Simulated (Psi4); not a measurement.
# PBE0/def2-TZVP run of Li4H4 ((LiH)4 cube)

What is the vertical ionisation energy of Li4H4 ((LiH)4 cube) at PBE0/def2-TZVP? 

The calculation is run with Psi4 1.11.

4 further runs of the same task are left out: 1 that didn't finish, 3 set aside as unsound or not needed.

**1. The system as given**

Li4H4: 8 atoms, total charge 0, spin state singlet. The shape comes from GFN1-xTB, which is rough for such elements, and wasn't checked as a minimum.

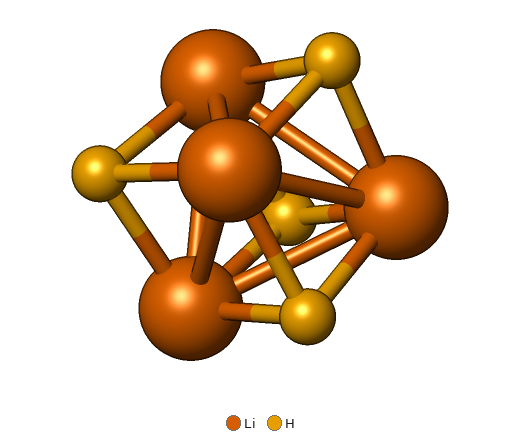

The structure, seen from a chosen angle (lithium orange, hydrogen amber).

**2. Energy and forces at PBE0/def2-TZVP**

File h4li4.py:

```python
import psi4

psi4.set_memory('1600 MB')
psi4.set_num_threads(1)
psi4.set_output_file('psi4.out', False)

geom = psi4.geometry("""
Li     2.44396390     0.61533262     1.21925130
H      1.02236073     2.81561634    -1.04556657
Li    -1.88265855     1.97725824     0.61901759
H     -0.37582873     0.12783997     3.14199094
Li    -0.91695181    -2.47907501     0.92898936
H      2.12684896    -2.24072386    -0.70842053
Li     0.34181366    -0.12086688    -2.77905014
H     -2.75956706    -0.69536252    -1.37623084
units bohr
symmetry c1
no_reorient
no_com
""")

options = {'basis': 'def2-TZVP', 'puream': True, 'e_convergence': 1e-09, 'd_convergence': 1e-08, 'scf_type': 'pk', 'dft_radial_points': 99, 'dft_spherical_points': 590}
psi4.set_options(options)

E, wfn = psi4.gradient("pbe0", return_wfn=True)
psi4.oeprop(wfn, "LOWDIN_CHARGES", "MULLIKEN_CHARGES", "DIPOLE")
print('gradient / Eh bohr^-1')
print(E.np.round(6))
print(f'energy = {wfn.energy():.10f} Eh')
```

Command:

```sh
$ python h4li4.py
```

psi4.out, cut to the lines that bear on the results:

```text
[...]
  Running in c1 symmetry.
[...]
  Nuclear repulsion =   25.384956689264460
[...]
  Multiplicity = 1
[...]
  Nalpha       = 8
  Nbeta        = 8
[...]
    Number of basis functions: 80
[...]
   @RKS iter   1:   -32.35272533571764   -3.88023e-01   3.76089e-03 ADIIS/DIIS
[...]
   @RKS iter   7:   -32.43767471723827   -2.39808e-11   9.44575e-09 DIIS
[...]
    Orbital Energies [Eh]
    ---------------------
    Doubly Occupied:
       1A     -1.969239     2A     -1.966961     3A     -1.966610
       4A     -1.966276     5A     -0.320291     6A     -0.245725
       7A     -0.245064     8A     -0.244718
[...]
  @RKS Final Energy:   -32.43767471723827
   => Energetics <=
    Nuclear Repulsion Energy =             25.3849566892644596
    One-Electron Energy =                 -92.9156987299263051
    Two-Electron Energy =                  41.8974040611991398
    DFT Exchange-Correlation Energy =      -6.8043367377755697
    Empirical Dispersion Energy =           0.0000000000000000
    VV10 Nonlocal Energy =                  0.0000000000000000
    Total Energy =                        -32.4376747172382807
[...]
  -Total Gradient:
     Atom            X                  Y                   Z
    ------   -----------------  -----------------  -----------------
       1       -0.004825772400    -0.001240707218    -0.002286433219
       2        0.001095666639     0.003663166096    -0.000872509843
       3        0.003495254311    -0.003968000824    -0.001664352582
       4        0.000064195619     0.000142929756     0.003738962715
       5        0.001370846718     0.004868768268    -0.002034123252
       6        0.002580363081    -0.002650337506    -0.000718924151
       7       -0.000915415029    -0.000105284559     0.005249078684
       8       -0.002865582608    -0.000711649473    -0.001409945934
[...]
 Multipole Moments:
 ------------------------------------------------------------------------------------
     Multipole            Electronic (a.u.)      Nuclear  (a.u.)        Total (a.u.)
 ------------------------------------------------------------------------------------
 L = 1.  Multiply by 2.5417464519 to convert [e a0] to [Debye]
 Dipole X            :          0.0118134           -0.0276845           -0.0158711
 Dipole Y            :          0.0059161           -0.0146832           -0.0087671
 Dipole Z            :          0.0105598           -0.0236027           -0.0130428
 Magnitude           :                                                    0.0223354
[...]
  Mulliken Charges: (a.u.)
   Center  Symbol    Alpha    Beta     Spin     Total
       1    LI     1.29312  1.29312  0.00000  0.41376
       2     H     0.70606  0.70606  0.00000 -0.41213
       3    LI     1.29388  1.29388  0.00000  0.41223
       4     H     0.70603  0.70603  0.00000 -0.41206
       5    LI     1.29384  1.29384  0.00000  0.41231
       6     H     0.70623  0.70623  0.00000 -0.41246
       7    LI     1.29358  1.29358  0.00000  0.41285
       8     H     0.70726  0.70726  0.00000 -0.41451
   Total alpha =  8.00000, Total beta =  8.00000, Total charge =  0.00000
[...]
```

The script printed:

```text
Memory set to   1.490 GiB by Python driver.
  Threads set to 1 by Python driver.
gradient / Eh bohr^-1
[[-4.826e-03 -1.241e-03 -2.286e-03]
 [ 1.096e-03  3.663e-03 -8.730e-04]
 [ 3.495e-03 -3.968e-03 -1.664e-03]
 [ 6.400e-05  1.430e-04  3.739e-03]
 [ 1.371e-03  4.869e-03 -2.034e-03]
 [ 2.580e-03 -2.650e-03 -7.190e-04]
 [-9.150e-04 -1.050e-04  5.249e-03]
 [-2.866e-03 -7.120e-04 -1.410e-03]]
energy = -32.4376747172 Eh
```

It took 10 s on 1 thread of Intel Xeon 6975P-C (Granite Rapids), shared host; peak memory 1.1 GiB.

**3. The doublet cation at the same level**

File job.inp:

```
memory 1600 MB

molecule {
  1 2
  Li     2.44396390     0.61533262     1.21925130
  H      1.02236073     2.81561634    -1.04556657
  Li    -1.88265855     1.97725824     0.61901759
  H     -0.37582873     0.12783997     3.14199094
  Li    -0.91695181    -2.47907501     0.92898936
  H      2.12684896    -2.24072386    -0.70842053
  Li     0.34181366    -0.12086688    -2.77905014
  H     -2.75956706    -0.69536252    -1.37623084
  units bohr
  symmetry c1
  no_reorient
  no_com
}

set globals {
  basis def2-TZVP
  reference uks
  puream true
  e_convergence 1e-09
  d_convergence 1e-08
  scf_type pk
  dft_radial_points 99
  dft_spherical_points 590
  maxiter 200
}

e_tot, wfn = gradient("pbe0", return_wfn=True)
oeprop(wfn, "LOWDIN_CHARGES", "QUADRUPOLE", "MULLIKEN_CHARGES")
```

Command:

```sh
$ psi4 -i job.inp -o job.out -n 1
```

job.out, cut to the lines that bear on the results:

```text
[...]
  Running in c1 symmetry.
[...]
  Nuclear repulsion =   25.384956689264460
[...]
  Multiplicity = 2
[...]
  Nalpha       = 8
  Nbeta        = 7
[...]
    Number of basis functions: 80
[...]
   @UKS iter   1:   -32.07748085412962   -1.12778e-01   2.61422e-03 DIIS/ADIIS
[...]
   @UKS iter  15:   -32.11917061616997   -4.49560e-11   8.95009e-09 DIIS
[...]
   @S^2 Observed:                7.593723691E-01
[...]
  @UKS Final Energy:   -32.11917061616997
   => Energetics <=
    Nuclear Repulsion Energy =             25.3849566892644596
    One-Electron Energy =                 -89.2877467780211589
    Two-Electron Energy =                  38.3944909765241817
    DFT Exchange-Correlation Energy =      -6.6108715039374495
    Empirical Dispersion Energy =           0.0000000000000000
    VV10 Nonlocal Energy =                  0.0000000000000000
    Total Energy =                        -32.1191706161699670
[...]
  -Total Gradient:
     Atom            X                  Y                   Z
    ------   -----------------  -----------------  -----------------
       1       -0.021028642256    -0.005031553700    -0.007095274600
       2        0.008552649575     0.004787791408    -0.005429475144
       3        0.016731196392    -0.013961606198    -0.006091361430
       4       -0.007820621869    -0.001349892186     0.007677188444
       5        0.009294651339     0.018711217795    -0.008027977176
       6        0.010022907803    -0.001171488496    -0.005353445321
       7       -0.005044801334     0.000179281683     0.021585763965
       8       -0.010707776507    -0.002164863511     0.002736510084
[...]
  Mulliken Charges: (a.u.)
   Center  Symbol    Alpha    Beta     Spin     Total
       1    LI     1.26484  1.28061 -0.01577  0.45455
       2     H     0.73619  0.47067  0.26552 -0.20686
       3    LI     1.26455  1.27868 -0.01413  0.45677
       4     H     0.73838  0.46453  0.27385 -0.20291
       5    LI     1.26424  1.27743 -0.01319  0.45833
       6     H     0.73547  0.47286  0.26261 -0.20833
       7    LI     1.26371  1.27300 -0.00929  0.46329
       8     H     0.73262  0.48223  0.25039 -0.21484
   Total alpha =  8.00000, Total beta =  7.00000, Total charge =  1.00000
[...]
```

Run time: 24 s. Hardware: 1 thread of Intel Xeon 6975P-C (Granite Rapids), shared host; peak memory 1.1 GiB.

**4. Summary of results**

Level: PBE0/def2-TZVP.

| quantity | value |
| --- | --- |
| singlet Li4H4: total energy | -32.43767 Eh |
| singlet Li4H4: dipole moment | 0.06 D |
| singlet Li4H4: HOMO energy | -6.66 eV |
| singlet Li4H4: LUMO energy | -0.28 eV |
| singlet Li4H4: HOMO–LUMO gap | 6.38 eV |
| singlet Li4H4: largest force on an atom | 0.285 eV/Å |
| doublet cation: total energy | -32.11917 Eh |
| doublet cation: HOMO energy (highest over α and β) | -12.12 eV |
| doublet cation: LUMO energy (lowest over α and β) | -10.71 eV |
| doublet cation: ⟨S²⟩ | 0.759 |
| doublet cation: largest force on an atom | 1.170 eV/Å |
| vertical ionisation energy (to the doublet cation) | 8.667 eV |

What this shows: Removing an electron at fixed nuclei costs 8.67 eV (836 kJ/mol). The largest force (singlet Li4H4) is 0.29 eV/Å: the shape isn't a stationary point for this species at this level. The negative HOMO energy of the first species, 6.66 eV, lies 2.01 eV below that difference.
